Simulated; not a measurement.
```sh
dft run in.yaml --threads 4 --pin off --events-out ev --progress --plain --max-ram 9574MiB
```

```yaml
crystal:
  periodic: [false, false, false]
  atoms:
    - {symbol: Al, position_ang: [-1.637642, 0.595939, -0.034818]}
    - {symbol: N, position_ang: [0.391224, 0.537305, -0.009484]}
    - {symbol: C, position_ang: [0.920925, -0.827331, 0.176184]}
    - {symbol: S, position_ang: [-2.214306, 0.620461, -1.985834]}
    - {symbol: H, position_ang: [0.586818, 0.859516, -0.956877]}
    - {symbol: H, position_ang: [-2.002426, 0.557868, 1.507184]}
    - {symbol: H, position_ang: [0.835386, 1.180034, 0.640470]}
    - {symbol: H, position_ang: [2.006415, -0.859829, 0.071798]}
    - {symbol: H, position_ang: [0.644620, -1.188871, 1.166848]}
    - {symbol: H, position_ang: [0.469085, -1.475192, -0.575471]}
basis:
  gaussian: {orbitals: def2-TZVPP}
hamiltonian: {xc: {name: BHLYP}, dispersion: d4}
```

Describe the molecule in this file.

The molecule is CH6AlNS. This geometry has C1 symmetry. Coordination: 1 Al trigonal planar; 1 N tetrahedral; 1 C tetrahedral.

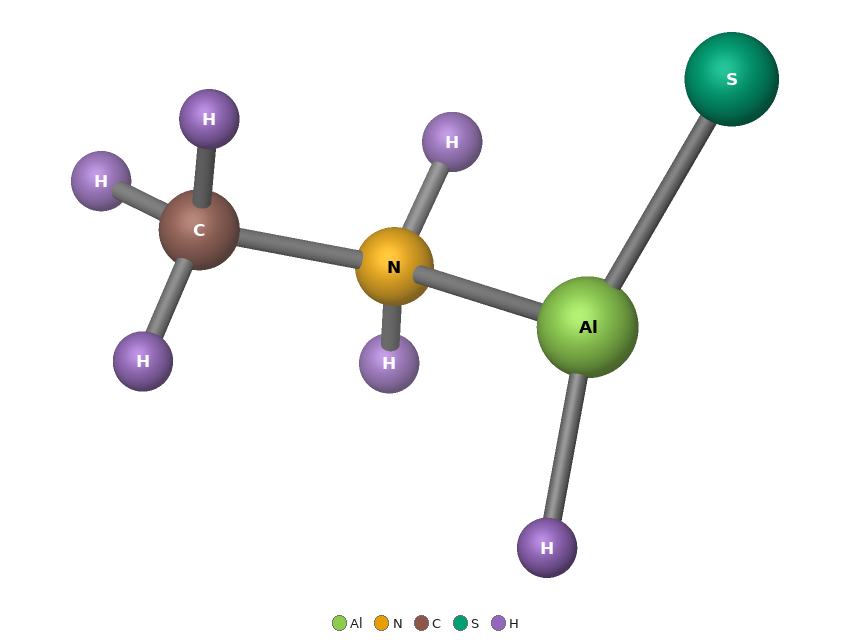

The BHLYP-D4/def2-TZVPP run behind this (10 atoms in its input) needed 2.1 s on 4 threads of Arm Neoverse V1. The host was shared, and the program was a development build.
